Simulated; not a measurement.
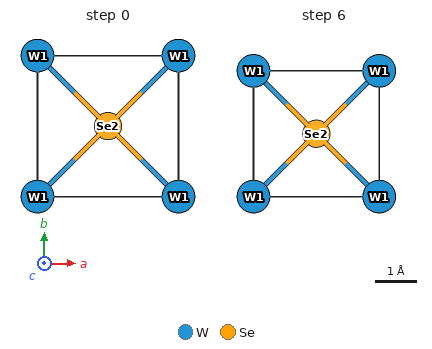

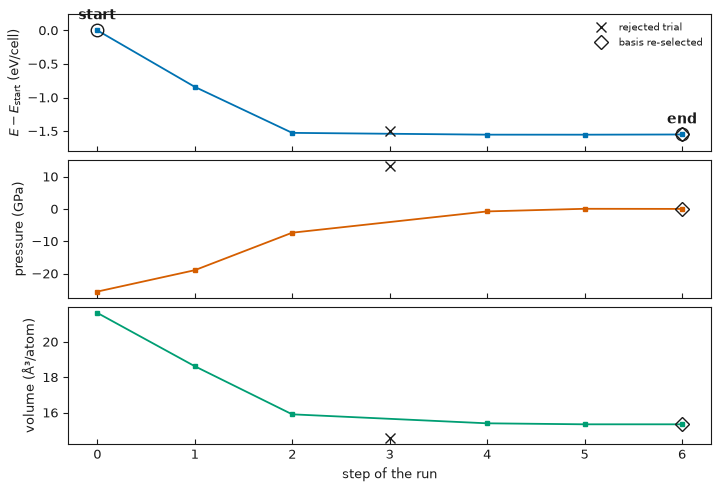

First and last geometry of a relaxation of solid WSe (built on the caesium chloride_221 type) (coarse preliminary run), with the history of the run. Style: ball-and-stick. Shown: the cell of the calculation, along the c axis.

Case: caesium chloride type (Pm-3m, No. 221).

The calculation used DFT r2SCAN, scalar-relativistic, plane waves, PAW.

The input:
```yaml
crystal:
  lattice:
    - [3.5107168453, 0.0, 0.0]
    - [0.0, 3.5107168453, 0.0]
    - [0.0, 0.0, 3.5107168453]
  atoms:
    - { symbol: W, position: [0.0, 0.0, 0.0], spin: 1.84 }
    - { symbol: Se, position: [0.5, 0.5, 0.5], spin: -0.19 }
basis:
  ecutwfc: 500
kpoints:
  mp_grid: { grid: [6, 6, 6] }
hamiltonian:
  xc: r2scan
scf:
  occupations: { method: gaussian, width: 0.1 }
  lower_state_search: "off"
output:
  forces: true
  stress: true
  eigenvalues: true
  populations: true
magnetization:
  spin_polarized: true
relax:
  adjacent_minimum: "off"
  f_tol: 0.04
  max_steps: 70
  cell: { stress_tol: 0.4 }
```

Run as
```bash
dft run input.yaml --threads 1 --pin off --max-ram 2560MiB --backend cpu --events-out ev --progress --plain --runs-dir out
```

### Read the history and describe the run.

It converged. The energy falls by 1.550 eV per cell of the calculation in 4 accepted moves (6 points after the start). All forces vanish by symmetry, so only the cell relaxes. Pressure: −25.57 GPa at the start and 0.02 GPa at the end. The line search rejected the trial step at point 3 of the run, counted from 0. The SCF was repeated once at an unchanged geometry on a basis and grid sized afresh for the cell, which shifted the energy by 3.0 meV per cell of the calculation at most. The atoms keep their places relative to the cell (all moves are under 0.005 Å). The drawn cell changes as follows: a = b = c 3.511 → 3.131 Å (−10.8 %); the volume changes by −29.1 %. Some distances before and after: W1–W1 3.511 → 3.131 Å, Se2–Se2 3.511 → 3.131 Å, W1–Se2 3.040 → 2.711 Å. The space group stays Pm-3m (No. 221). The program noted that the starting moments weren't kept. Cost: 29 s on 1 thread of Intel(R) Xeon(R) 6975P-C (Granite Rapids), with other jobs on the host, peak memory 0.46 GiB.
